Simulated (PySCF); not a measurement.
C$_{2}$H$_{7}$F$_{3}$Si$_{2}$

Input file:

```
{"job": {"xc": "PBE0", "basis": "pcSseg-1", "solvent": "methanol", "kind": "nmr", "pop": true}, "charge": 0, "multiplicity": 1}
C      2.372163    -0.330304     0.114501
Si     0.993339     0.658763    -0.730282
F      0.898451     2.068650     0.069269
Si    -1.067532    -0.323095    -0.547145
C     -2.263688     0.064479     0.866857
F     -0.882047    -1.925441    -0.596045
F     -1.876526    -0.130033    -1.927427
H      2.149121    -0.496760     1.165914
H      2.511802    -1.302693    -0.347513
H      3.319338     0.199796     0.064195
H      1.391390     1.086163    -2.072031
H     -3.203995    -0.465504     0.728738
H     -1.855803    -0.230849     1.829573
H     -2.486690     1.126354     0.918679
```

Run with:

```sh
OMP_NUM_THREADS=1 python ens_run.py task.json out
```

Geometry: GFN2-xTB.

Level of theory: PBE0/pcSseg-1, SCF density, in a methanol solvent model, non-relativistic (PySCF).

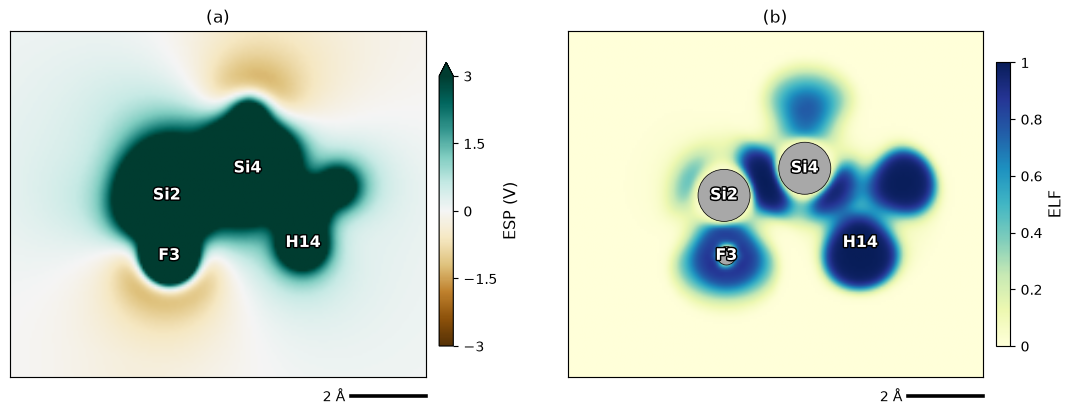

Figure 1. (a) electrostatic potential; (b) ELF on the plane of atoms F3, Si2 and Si4. Grey discs cover the atomic cores in the ELF map.

Question: What does the map show?

Answer: Atoms in the plane: Si, F and H.
Si–F (1.62 Å): the ELF peaks at about 0.85 in the valence shell of F, 0.6 Å from its nucleus, and is about 0.50 at the midpoint.
Si–Si (2.29 Å): the ELF peaks at about 1 between the atoms (a shared electron pair).
The ELF also peaks beside F3, away from the bonds: lone-pair regions.
In this plane, outside the dense part of the molecule, the potential is most negative (−1.3 V) near F6, which lies off the plane.

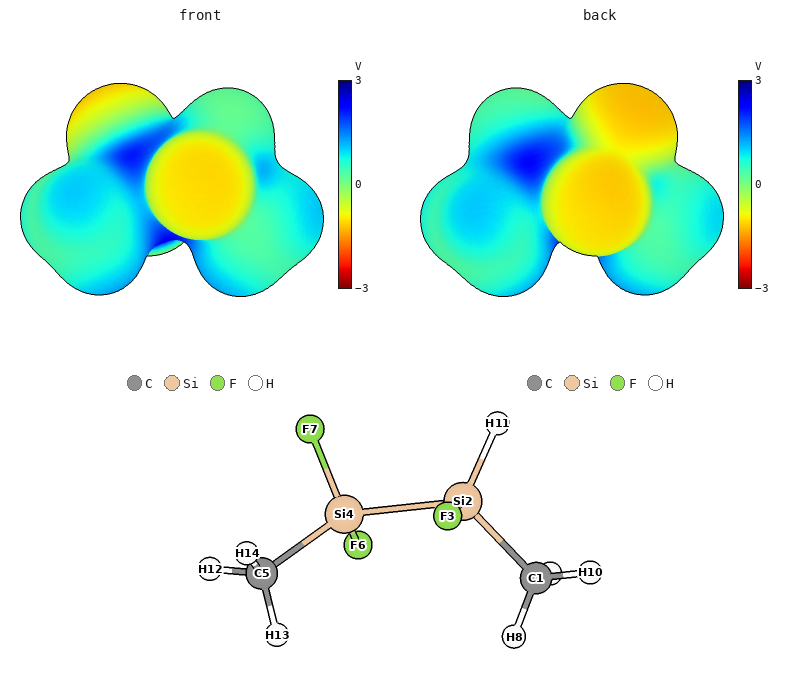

Figure 2. The electrostatic potential painted on the density surface at 0.002 e/bohr³, seen from the front and from behind; red is negative and blue positive. The bare structure is drawn below in the same view.

Question: Describe the electrostatic potential map.

Answer: The most negative region (about −1.2 V, or −28 kcal/mol for a unit charge) lies over F7, the most positive (about +2.3 V, or +53 kcal/mol for a unit charge) over Si2 and Si4.

Timing: the PBE0/pcSseg-1 NMR shielding run behind this (14 atoms in its input) took 42 s of wall time on one thread of Arm Neoverse N1, with a peak memory of 0.86 GiB. The host was shared, so the time is rough.
